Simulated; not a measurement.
# Phonon-limited resistivity of Sc2C MXene sheet

Question: is the lattice of Sc2C MXene sheet stable, and if so, what are its coupling constant and resistivity?

Method: DFT PBEsol, scalar-relativistic, plane waves, PAW.

## 1. The starting structure

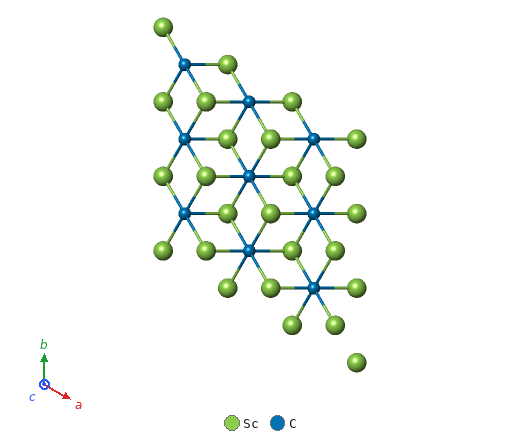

The cell as given, from above (scandium green, carbon blue). 3×3×1 cells are drawn. Bonds to atoms that aren't drawn are left out. Some periodic images of atoms are drawn too.

The cell holds 3 atoms: 2 Sc and 1 C. Cell: a = 3.300 Å, b = 3.300 Å, c = 15.300 Å, α = 90.0°, β = 90.0°, γ = 120.0°. Vacuum lies along c.

## 2. Relaxation

Lattice constant and positions set the bands and the force constants, so the cell is relaxed first.

File input.yaml:

```yaml
crystal:
  lattice:
    - [3.3, 0.0, 0.0]
    - [-1.65, 2.85788, 0.0]
    - [0.0, 0.0, 15.3]
  atoms:
    - { symbol: Sc, position: [0.0, 0.0, 0.4248366] }
    - { symbol: C, position: [0.33333333, 0.66666667, 0.5] }
    - { symbol: Sc, position: [0.66666667, 0.33333333, 0.5751634] }
  periodic: [true, true, false]
kpoints:
  mp_grid: { grid: [12, 12, 1] }
hamiltonian:
  xc: pbesol
scf:
  occupations: { method: gaussian, width: 0.1 }
output:
  forces: true
  stress: true
  eigenvalues: true
relax:
  adjacent_minimum: "off"
  f_tol: 0.005
  max_steps: 80
  cell: { stress_2d_tol: 0.02 }
```

Launch:

```
$ dft run input.yaml --threads 4 --pin off --max-ram 16384MiB --backend cpu --events-out ev --progress --plain --runs-dir out
```

Numbers of over 12 decimals in the logs are rounded to 6 here.

The log of the run:

```text
Warning: crystal.periodic: the lattice vector that does not repeat stood 0.000° off the slab's normal, 15.300 Å along it as the deck builds it. The run solves the slab on a vector along the normal, 28.400 Å long, with every atom where it was (on the deck's vector they left 13.00 Å outside them, and the widest stretch free of ions among them is 1.15 Å). A fractional position that the run reports is one of the run's ce [...]
crystal.periodic: the lattice vector that does not repeat stood 0.000° off the slab's normal, 15.300 Å along it as the deck builds it. The run solves the slab on a vector along the normal, 28.400 Å long, with every atom where it was (on the deck's vector they left 13.00 Å outside them, and the widest stretch free of ions among them is 1.15 Å). A fractional position that the run reports is one of the run's cell, which [...]
Engine: dft, aarch64-unknown-linux-gnu
Pseudopotentials: kind: paw
Pseudopotential: Sc, paw, valence charge 11, recommended cutoff 420 eV (normal), Sc.paw
Pseudopotential: C, paw, valence charge 4, recommended cutoff 420 eV (normal), C.paw
Functional definition: PBEsol
  exchange = pbesol_x
  correlation = pbesol_c
Crystal: 3 atoms, lattice volume = 267.841 Å³
Basis set: ecut = 420 eV, 5339 PW (Γ), exchange–correlation on 48×48×384 points (8 copies of the dense FFT grid, shifted against one another)
Bands: 17, of which v1, the nominal top of the filled ones, is band 13 counted from 1 (12 counted from 0)
Symmetry: 12 space group operations
Space group: P-3m1 (ITA 164), of the structure as read, at distance tolerance 6.4e-5 Å
k-points: 19 of 144
Non-local potential: Sc, projectors of the file, l = 0: 3, l = 1: 2, l = 2: 3, l = 3: 1
Non-local potential: C, projectors of the file, l = 0: 2, l = 1: 2, l = 2: 1
PAW form: soft (Blöchl's): semilocal exchange-correlation on the pseudo side does not see the compensation charge
PAW frozen core: Sc, regenerated for the run's functional, and the local potential with it (the file was generated under x = pbe(κ = 0.804, μ = 0.219515), c = pbe(β = 0.066725))
PAW frozen core: C, regenerated for the run's functional, and the local potential with it (the file was generated under x = pbe(κ = 0.804, μ = 0.219515), c = pbe(β = 0.066725))
PAW one-centre angular grid: Sc, 590 points (default); XC on 64 Gauss nodes
PAW one-centre angular grid: C, 110 points (default); XC on 64 Gauss nodes
Initial density: superposition of atomic densities (neutral atoms: chi_scale 0, normalization atom), corrected by the library's trained network
Initial wavefunctions: pseudopotential atomic-orbital guess
Functional: x = pbesol(κ = 0.804, μ = 0.123457), c = pbesol(β = 0.046)
SCF iter   1: F=—  HF=-4469.613104 eV  |F-HF|=—  |Δ(HF+E_count)|=         —  Δρ=4.30e-3  dr2=1.35e-1  ethr=1.77e-3  ⟨swp⟩=8.4  Hψ=2114  notcnv=0
preconditioner: auto → LDOS  [metal: Δε(μ)=0.034 eV  Ē_g=4.904 eV  σ=0.100 eV  W_gap=0.19  n_scr=16 (ndim 8)  ℏωp=7.2 eV  f_vac=0.726  D(μ)=3.24/eV (n_scr^D=12)  β→1.0]
SCF iter   2: F=—  HF=-4469.600709 eV  |F-HF|=—  |Δ(HF+E_count)|=   1.24e-2  Δρ=3.15e-3  dr2=4.07e-2  ethr=5.20e-4  ⟨swp⟩=2.8  Hψ=723  notcnv=0
SCF iter   3: F=—  HF=-4469.595507 eV  |F-HF|=—  |Δ(HF+E_count)|=   5.20e-3  Δρ=6.42e-4  dr2=2.10e-3  ethr=1.57e-4  ⟨swp⟩=2.7  Hψ=553  notcnv=0
SCF iter   4: F=—  HF=-4469.595708 eV  |F-HF|=—  |Δ(HF+E_count)|=   2.01e-4  Δρ=1.58e-4  dr2=1.22e-4  ethr=8.06e-6  ⟨swp⟩=3.1  Hψ=549  notcnv=0
SCF iter   5: F=—  HF=-4469.595766 eV  |F-HF|=—  |Δ(HF+E_count)|=   5.72e-5  Δρ=1.06e-4  dr2=6.98e-5  ethr=4.70e-7  ⟨swp⟩=3.2  Hψ=623  notcnv=0
SCF iter   6: F=—  HF=-4469.595759 eV  |F-HF|=—  |Δ(HF+E_count)|=   6.29e-6  Δρ=2.45e-5  dr2=8.36e-6  ethr=2.68e-7  ⟨swp⟩=2.7  Hψ=578  notcnv=0
SCF iter   7: F=—  HF=-4469.595760 eV  |F-HF|=—  |Δ(HF+E_count)|=   5.72e-7  Δρ=1.20e-5  dr2=1.10e-6  ethr=3.22e-8  ⟨swp⟩=3.1  Hψ=548  notcnv=0
SCF iter   8: F=-4469.595760 eV  HF=-4469.595760 eV  |F-HF|=7.25e-8  |Δ(HF+E_count)|=   2.24e-7  Δρ=4.29e-6  dr2=6.96e-8  ethr=3.85e-10  ⟨swp⟩=7.3  Hψ=2130  notcnv=0
SCF 1 converged in 8 iterations: F = -4469.595760 eV  dr2 = 6.96e-8
  greatest PAW one-centre occupation: 0.998 electrons in one spin orbital (limit 2), on the Sc atom at site 2 (counted from 0), in its partial waves of l = 0
relax step   1: F+E_penalty+E_count = -4469.59576018 eV  Δ(F+E_penalty+E_count) = +0.000e0 eV  max|allowed force component| = 6.308e-1 eV/Å  Δτ_max = 0.0000 Å  P = +1.000 N/m  Ω = 267.841 Å³  fix = [c, alpha, beta]  reactions: c +0.000 N/m  (8 SCF iters, dr2 threshold 1.00e-7 eV, accepted)
Crystal: 3 atoms, lattice volume = 263.079 Å³
Basis set: ecut = 420 eV, 5243 PW (Γ), exchange–correlation on 48×48×384 points (8 copies of the dense FFT grid, shifted against one another)
Initial density: handed on by an earlier stage of this run
Initial wavefunctions: those handed on with the density
iter 1 solved again at ethr=6.54e-4 eV; its pass at ethr=3.10e-3 eV (dr2=1.70e-1 eV) is discarded
SCF iter   1: F=—  HF=-4469.648740 eV  |F-HF|=—  |Δ(HF+E_count)|=         —  Δρ=5.45e-3  dr2=1.70e-1  ethr=6.54e-4  ⟨swp⟩=1.9  Hψ=2896  notcnv=0
preconditioner: auto → LDOS  [metal: Δε(μ)=0.020 eV  Ē_g=4.667 eV  σ=0.100 eV  W_gap=0.11  n_scr=16 (ndim 8)  ℏωp=7.2 eV  f_vac=0.715  D(μ)=3.65/eV (n_scr^D=14)  β→1.0]
SCF iter   2: F=—  HF=-4469.625289 eV  |F-HF|=—  |Δ(HF+E_count)|=   2.35e-2  Δρ=3.07e-3  dr2=4.90e-2  ethr=6.53e-4  ⟨swp⟩=2.9  Hψ=675  notcnv=0
SCF iter   3: F=—  HF=-4469.618594 eV  |F-HF|=—  |Δ(HF+E_count)|=   6.70e-3  Δρ=6.77e-4  dr2=1.73e-3  ethr=1.89e-4  ⟨swp⟩=2.9  Hψ=718  notcnv=0
SCF iter   4: F=—  HF=-4469.618350 eV  |F-HF|=—  |Δ(HF+E_count)|=   2.44e-4  Δρ=2.23e-4  dr2=2.13e-4  ethr=6.64e-6  ⟨swp⟩=3.1  Hψ=655  notcnv=0
SCF iter   5: F=—  HF=-4469.618367 eV  |F-HF|=—  |Δ(HF+E_count)|=   1.76e-5  Δρ=5.90e-5  dr2=2.63e-5  ethr=8.19e-7  ⟨swp⟩=2.7  Hψ=611  notcnv=0
SCF iter   6: F=—  HF=-4469.618372 eV  |F-HF|=—  |Δ(HF+E_count)|=   4.15e-6  Δρ=1.30e-5  dr2=2.35e-6  ethr=1.01e-7  ⟨swp⟩=2.4  Hψ=448  notcnv=0
SCF iter   7: F=-4469.618372 eV  HF=-4469.618372 eV  |F-HF|=1.43e-7  |Δ(HF+E_count)|=   4.61e-7  Δρ=4.63e-6  dr2=1.28e-7  ethr=1.15e-9  ⟨swp⟩=11.1  Hψ=2038  notcnv=0
SCF 2 converged in 7 iterations: F = -4469.618372 eV  dr2 = 1.28e-7
relax step   2: F+E_penalty+E_count = -4469.61837224 eV  Δ(F+E_penalty+E_count) = -2.261e-2 eV  max|allowed force component| = 3.724e-1 eV/Å  Δτ_max = 0.0823 Å  P = -0.440 N/m  Ω = 263.079 Å³  energy of the carried Pulay correction = +5.946e-4 eV  fix = [c, alpha, beta]  reactions: c -0.000 N/m  (7 SCF iters, dr2 threshold 3.00e-7 eV, accepted)
Crystal: 3 atoms, lattice volume = 265.147 Å³
Basis set: ecut = 420 eV, 5267 PW (Γ), exchange–correlation on 48×48×384 points (8 copies of the dense FFT grid, shifted against one another)
iter 1 solved again at ethr=8.43e-5 eV; its pass at ethr=3.10e-3 eV (dr2=2.19e-2 eV) is discarded
SCF iter   1: F=—  HF=-4469.631444 eV  |F-HF|=—  |Δ(HF+E_count)|=         —  Δρ=1.98e-3  dr2=2.01e-2  ethr=8.43e-5  ⟨swp⟩=2.0  Hψ=2753  notcnv=0
preconditioner: auto → LDOS  [insulator: Δε(μ)=0.100 eV  Ē_g=4.869 eV  σ=0.100 eV  W_gap=0.51  n_scr=16 (ndim 8)  ℏωp=7.2 eV  f_vac=0.719  D(μ)=3.17/eV (n_scr^D=12)  ε∞_Penn≈3.2  β→1.0]
SCF iter   2: F=—  HF=-4469.628642 eV  |F-HF|=—  |Δ(HF+E_count)|=   2.80e-3  Δρ=1.08e-3  dr2=7.67e-3  ethr=7.72e-5  ⟨swp⟩=3.6  Hψ=735  notcnv=0
SCF iter   3: F=—  HF=-4469.627748 eV  |F-HF|=—  |Δ(HF+E_count)|=   8.94e-4  Δρ=2.13e-4  dr2=1.79e-4  ethr=2.95e-5  ⟨swp⟩=3.3  Hψ=628  notcnv=0
SCF iter   4: F=—  HF=-4469.627739 eV  |F-HF|=—  |Δ(HF+E_count)|=   8.80e-6  Δρ=9.78e-5  dr2=5.16e-5  ethr=6.90e-7  ⟨swp⟩=3.4  Hψ=727  notcnv=0
SCF iter   5: F=—  HF=-4469.627737 eV  |F-HF|=—  |Δ(HF+E_count)|=   1.64e-6  Δρ=3.38e-5  dr2=1.01e-5  ethr=1.99e-7  ⟨swp⟩=2.4  Hψ=553  notcnv=0
SCF iter   6: F=—  HF=-4469.627737 eV  |F-HF|=—  |Δ(HF+E_count)|=   1.82e-7  Δρ=1.45e-5  dr2=1.23e-6  ethr=3.87e-8  ⟨swp⟩=3.0  Hψ=507  notcnv=0
SCF iter   7: F=-4469.627737 eV  HF=-4469.627737 eV  |F-HF|=7.60e-8  |Δ(HF+E_count)|=   4.18e-8  Δρ=4.35e-6  dr2=1.00e-7  ethr=1.15e-9  ⟨swp⟩=10.5  Hψ=1953  notcnv=0
SCF 3 converged in 7 iterations: F = -4469.627737 eV  dr2 = 1.00e-7
relax step   3: F+E_penalty+E_count = -4469.62773702 eV  Δ(F+E_penalty+E_count) = -9.365e-3 eV  max|allowed force component| = 2.497e-2 eV/Å  Δτ_max = 0.0316 Å  P = -0.088 N/m  Ω = 265.147 Å³  energy of the carried Pulay correction = +3.351e-4 eV  fix = [c, alpha, beta]  reactions: c -0.000 N/m  (7 SCF iters, dr2 threshold 3.00e-7 eV, accepted)
[...]
relax step   4: F+E_penalty+E_count = -4469.62793345 eV  Δ(F+E_penalty+E_count) = -1.964e-4 eV  max|allowed force component| = 1.746e-3 eV/Å  Δτ_max = 0.0029 Å  P = -0.052 N/m  Ω = 264.688 Å³  energy of the carried Pulay correction = +3.925e-4 eV  fix = [c, alpha, beta]  reactions: c -0.000 N/m  (5 SCF iters, dr2 threshold 3.90e-8 eV, accepted)
[...]
relax step   5: F+E_penalty+E_count = -4469.62796765 eV  Δ(F+E_penalty+E_count) = -3.420e-5 eV  max|allowed force component| = 3.324e-5 eV/Å  Δτ_max = 0.0003 Å  P = -0.010 N/m  Ω = 264.508 Å³  energy of the carried Pulay correction = +4.150e-4 eV  fix = [c, alpha, beta]  reactions: c -0.000 N/m  (5 SCF iters, dr2 threshold 4.39e-9 eV, accepted)
Initial wavefunctions: pseudopotential atomic-orbital guess (no wavefunctions were taken with the density)
iter 1 solved again at ethr=5.12e-7 eV; its pass at ethr=3.10e-3 eV (dr2=1.33e-4 eV) is discarded
SCF iter   1: F=—  HF=-4469.627579 eV  |F-HF|=—  |Δ(HF+E_count)|=         —  Δρ=1.40e-5  dr2=9.26e-8  ethr=5.12e-7  ⟨swp⟩=5.0  Hψ=3303  notcnv=0
eigensolver tolerance schedule: the retry pair's looser diagonalisation over-reported the residual by 1437.12 of it (diagonalisation noise at 0.31 of the residual, at the tolerance the schedule requests for it); recorded, not acted on — ethr = c·dr2/N_el stays at c = 1.0e-1
preconditioner: auto → LDOS  [metal: Δε(μ)=0.078 eV  Ē_g=4.830 eV  σ=0.100 eV  W_gap=0.41  n_scr=16 (ndim 8)  ℏωp=7.2 eV  f_vac=0.719  D(μ)=3.38/eV (n_scr^D=12)  β→1.0]
SCF iter   2: F=—  HF=-4469.627585 eV  |F-HF|=—  |Δ(HF+E_count)|=   6.24e-6  Δρ=3.34e-6  dr2=3.17e-8  ethr=3.56e-10  ⟨swp⟩=4.4  Hψ=936  notcnv=0
SCF iter   3: F=—  HF=-4469.627585 eV  |F-HF|=—  |Δ(HF+E_count)|=   1.28e-8  Δρ=1.04e-6  dr2=3.55e-9  ethr=1.22e-10  ⟨swp⟩=2.6  Hψ=464  notcnv=0
SCF iter   4: F=—  HF=-4469.627585 eV  |F-HF|=—  |Δ(HF+E_count)|=   4.59e-9  Δρ=2.17e-7  dr2=2.18e-10  ethr=1.36e-11  ⟨swp⟩=3.0  Hψ=501  notcnv=0
SCF iter   5: F=—  HF=-4469.627585 eV  |F-HF|=—  |Δ(HF+E_count)|=  5.44e-10  Δρ=6.68e-8  dr2=4.60e-11  ethr=1.00e-12  ⟨swp⟩=2.6  Hψ=521  notcnv=0
SCF iter   6: F=-4469.627585 eV  HF=-4469.627585 eV  |F-HF|=8.19e-12  |Δ(HF+E_count)|=  5.64e-11  Δρ=1.41e-8  dr2=1.55e-12  ethr=1.00e-12  ⟨swp⟩=11.0  Hψ=2299  notcnv=0
SCF 6 converged in 6 iterations: F = -4469.627585 eV  dr2 = 1.55e-12
relax step   6: F+E_penalty+E_count = -4469.62758549 eV  Δ(F+E_penalty+E_count) = +3.822e-4 eV  max|allowed force component| = 5.372e-5 eV/Å  Δτ_max = 0.0000 Å  P = -0.017 N/m  Ω = 264.508 Å³  fix = [c, alpha, beta]  reactions: c -0.000 N/m  stress off target by 1.70e-2 N/m on what of the cell is left free  SCF on the basis re-selected at this cell (its energy is not comparable with the rows above)  (6 SCF iters)
basis re-selected at this cell: Δ(F+E_penalty+E_count) = +3.822e-4 eV, ΔP = -0.007 N/m vs the last step (what re-selecting the basis moved, of the pressure what is left beyond the Pulay correction that the steps carried, after the strain that the cell walked since its last selection, with what the two solves' SCF thresholds leave and, on support functions, any second-order correction that the steps lacked; it is no m [...]
SCF converged after 6 iterations
Free energy (F): -4469.627585 eV
Harris-Foulkes:  -4469.627585 eV  (|F-HF|=8.19e-12)
Internal energy: -4469.610707 eV  (E = F + TS)
E sigma→0 (E₀):  -4469.619146 eV
Entropy (-TS):   -0.016879 eV (-5.626 meV/atom)
Fermi energy:    -4.129973 eV
--- Per-component energies (eV) ---
  E_band       = -669.909019
  E_kinetic    = 612.566585
  E_local      = -39179.616646  (includes V_loc(G=0)·N_el)
  E_nonlocal   = 194.598676
  E_hartree    = 19129.054584
  E_xc         = -255.055501
  E_vxc        = -317.358825  (∫ρ·V_xc dr)
  E_paw        = -1959.011622  (= ΣΔE_a)
  E_vpaw       = -238.207812  (= ΣTr[D̂ρ^β])
  E_aug_tail   = 0.000031  (compensation charges beyond the density's cutoff)
  E_ewald      = 16987.574036
  E_core_change = 0.279151  (= ΣΔE_core)
  E_smearing   = -0.016879  (= −TS)
  E_closure    = -0.000000  (closes the sum)
  Σ components = -4469.627585   (vs F -4469.627585, Δ=0.00e0)
--- Forces (eV/Å), atoms counted from 1 ---
  atom   1  Sc    -0.00000000    -0.00000000    -0.00005372
  atom   2  C      0.00000000    -0.00000000     0.00000000
  atom   3  Sc     0.00000000     0.00000000     0.00005372
  max |Σ_I F_I| component: 9.25e-18 eV/Å
--- 2D stress c σ (N/m, compression-positive) ---
       -0.017003       0.000000      -0.000000
       -0.000000      -0.017003       0.000000
       -0.000000       0.000000      -0.000000
  P = ½ c Tr σ = -0.0170 N/m
--- Band table (eV; the first three rows and the last of 19) ---
  k-point 0: bands = [... 9 lower, -8.5487, -5.7999, -5.7999, -5.1869, -4.4705, -2.7373, -2.4936, -2.4936]
  k-point 1: bands = [... 9 lower, -8.4086, -6.1145, -5.7811, -4.9524, -4.4290, -2.7332, -2.6618, -2.4024]
  k-point 2: bands = [... 9 lower, -8.0206, -6.6298, -5.7436, -4.6449, -4.2894, -3.2273, -2.5483, -2.1589]
  k-point 18: bands = [... 9 lower, -7.0432, -7.0432, -6.1982, -3.5803, -3.5803, -3.5042, -2.2775, -1.2382]
--- Relaxed structure (5 steps of the walk, 5 accepted, 1 SCFs on fresh bases) ---
  F+E_penalty+E_count = -4469.62758549 eV   max|allowed force component| = 5.372e-5 eV/Å   (the final SCF, on the basis selected at the relaxed cell)
  cell:  # Å, volume = 264.5083 Å³
    - [3.279406, 0.0, 0]
    - [-1.639703, 2.840049, 0]
    - [0, 0, 28.40000008]
  atoms:
    - { symbol: Sc, position: [-1.2117057364566907e-18, 0, 0.226971] }
    - { symbol: C, position: [0.333333, 0.666667, 0.269366] }
    - { symbol: Sc, position: [0.666667, 0.333333, 0.311761] }
```

Wall time 10 s (4 threads of Arm Neoverse V1, shared host); peak memory 0.58 GiB; 39 s of CPU time.

Step by step:

```
step  energy less that of the first step (eV)  largest force component (eV/Å)  volume (Å³)
   1                                   0.0000                          0.6308       267.84
   2                                  -0.0226                          0.3724       263.08
   3                                  -0.0320                          0.0250       265.15
   4                                  -0.0322                          0.0017       264.69
   5                                  -0.0322                          0.0000       264.51
  6*                                  -0.0318                          0.0001       264.51
```

Relaxation steps marked * repeat the geometry before them on a plane-wave basis chosen anew for their cell, so energy and pressure can jump there.

The run keeps the 12 symmetry operations that it works with, so distortions that break them were not tested.

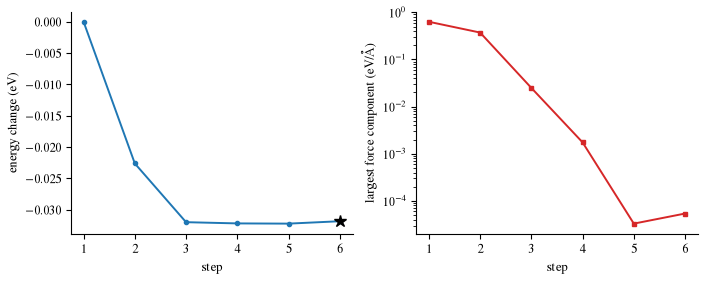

Energy and largest force along the relaxation. Stars mark steps on a basis chosen anew.

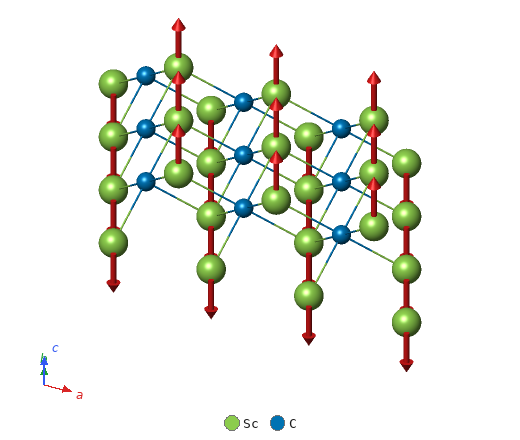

Displacements in the relaxation, exaggerated, measured against the changing cell; the longest in the cell stands for 0.05 Å. Bonds to atoms that aren't drawn are left out. 3×3×1 cells are drawn. Some periodic images of atoms are drawn too.

```
cell as run  before  after  change
      a (Å)   3.300  3.279  -0.6 %
      b (Å)   3.300  3.279  -0.6 %
```

The atoms that moved most (Å, along periodic axes as changes of fractional coordinates times the final cell, across vacuum about the mean position):

```
atom     dx     dy      dz  length
 Sc3  0.000  0.000   0.054   0.054
 Sc1  0.000  0.000  -0.054   0.054
```

Final coordinates:

```xyz
3
Lattice="3.2794 0.0000 0.0000 -1.6397 2.8400 0.0000 0.0000 0.0000 28.4000" Properties=species:S:1:pos:R:3
Sc    0.0000    0.0000    6.4460
C     0.0000    1.8934    7.6500
Sc    1.6397    0.9467    8.8540
```

This step gave:

| Quantity | Value |
| --- | --- |
| metallic on mesh | yes |
| gap on the k-mesh | 0 eV |

The relaxation ends with a largest force component of 5.4e-5 eV/Å.

## 3. Tight relaxation

No force is left; the cell is relaxed once more with another smearing and tight thresholds.

File input.yaml:

```yaml
crystal:
  lattice:
    - [3.2794060529, 0.0, 0.0]
    - [-1.6397030264, 2.8400489511, 0.0]
    - [0.0, 0.0, 28.40000008]
  atoms:
    - { symbol: Sc, position: [0.0, 0.0, 0.2269709622] }
    - { symbol: C, position: [0.3333333333, 0.6666666667, 0.2693661964] }
    - { symbol: Sc, position: [0.6666666667, 0.3333333333, 0.3117614306] }
  periodic: [true, true, false]
kpoints:
  mp_grid: { grid: [9, 9, 1] }
hamiltonian:
  xc: pbesol
scf:
  occupations: { method: methfessel_paxton, width: 0.2 }
output:
  forces: true
  stress: true
  eigenvalues: true
relax:
  adjacent_minimum: "off"
  f_tol: 0.001
  max_steps: 60
  cell: { stress_2d_tol: 0.002 }
```

The log of the run:

```text
[the first part of the log is left out]
  E_paw        = -1958.998208  (= ΣΔE_a)
  E_vpaw       = -238.185977  (= ΣTr[D̂ρ^β])
  E_aug_tail   = 0.000031  (compensation charges beyond the density's cutoff)
  E_ewald      = 17031.092637
  E_core_change = 0.279151  (= ΣΔE_core)
  E_smearing   = 0.004530  (= −TS)
  E_closure    = -0.000000  (closes the sum)
  Σ components = -4469.619601   (vs F -4469.619601, Δ=0.00e0)
[...]
--- 2D stress c σ (N/m, compression-positive) ---
       -0.001511       0.000000       0.000000
       -0.000000      -0.001511      -0.000000
        0.000000      -0.000000      -0.000000
  P = ½ c Tr σ = -0.0015 N/m
--- Band table (eV; the first three rows and the last of 12) ---
[...]
--- Relaxed structure (5 steps of the walk, 5 accepted, 1 SCFs on fresh bases) ---
[...]
cell:  # Å, volume = 263.7253 Å³
    - [3.274549, -2.8824730868624074e-11, 0]
    - [-1.637274, 2.835842, 0]
    - [0, 0, 28.40000008]
  atoms:
    - { symbol: Sc, position: [0, 0, 0.226845] }
    - { symbol: C, position: [0.333333, 0.666667, 0.2693661964] }
    - { symbol: Sc, position: [0.666667, 0.333333, 0.311888] }
```

Wall time 7 s (4 threads); peak memory 0.58 GiB; 25 s of CPU time.

Step by step:

```
step  energy less that of the first step (eV)  largest force component (eV/Å)  volume (Å³)
   1                                   0.0000                          0.0252       264.51
   2                                  -0.0002                          0.0336       263.63
   3                                  -0.0003                          0.0051       263.84
   4                                  -0.0003                          0.0005       263.75
   5                                  -0.0003                          0.0000       263.73
   6                                  -0.0002                          0.0000       263.73
```

The log counts 1 steps on a newly chosen plane-wave basis, not all of them marked here; energy and pressure can jump at such steps.

```
cell as run  before  after  change
      a (Å)   3.279  3.275  -0.1 %
      b (Å)   3.279  3.275  -0.1 %
```

The relaxed structure:

```xyz
3
Lattice="3.2745 0.0000 0.0000 -1.6373 2.8358 0.0000 0.0000 0.0000 28.4000" Properties=species:S:1:pos:R:3
Sc    0.0000    0.0000    6.4424
C     0.0000    1.8906    7.6500
Sc    1.6373    0.9453    8.8576
```

(Continued in part 2 of 3.)

[Logs are printed without paths, hosts, clocks, repeated set-up lines and the standing remarks that a program may print on its own settings, such as how far it seeks lower states.]

[Hosts, paths, dates, database ids (printed as entryN), source tags and the programs' standing remarks are cut or masked in the printed files.]
